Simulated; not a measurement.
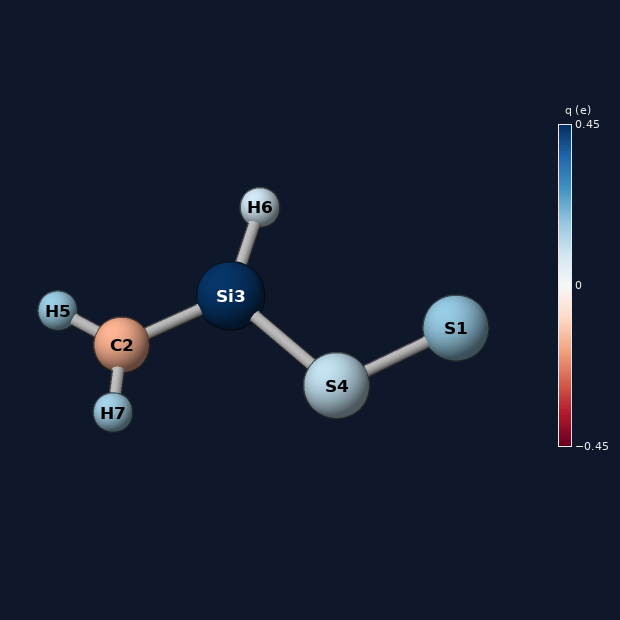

Atoms are coloured by their Mulliken charges. Charge +1, singlet. The computed structure is the end point of a PBE-D4/def2-SVP optimisation. No frequency run is at hand to confirm it as a minimum. Level of theory: RKS PBE-D4/def2-SVP.

### Which atom carries the highest charge (most positive or least negative)?

Si3 (0.44 e).

### And the lowest?

C2 (−0.16 e).

List the Mulliken charges.

```json
{"atom": "S1", "value (e)": "0.18"}
{"atom": "C2", "value (e)": "−0.16"}
{"atom": "Si3", "value (e)": "0.44"}
{"atom": "S4", "value (e)": "0.12"}
{"atom": "H5", "value (e)": "0.17"}
{"atom": "H6", "value (e)": "0.10"}
{"atom": "H7", "value (e)": "0.16"}
```

Mulliken values depend strongly on the basis set and can even reverse the polarity of a bond.

Time and hardware: the run behind this (7 atoms in its input) took 39 s of wall time on 2 threads of Arm Neoverse V1. The host was shared with other jobs. The program was a development build.
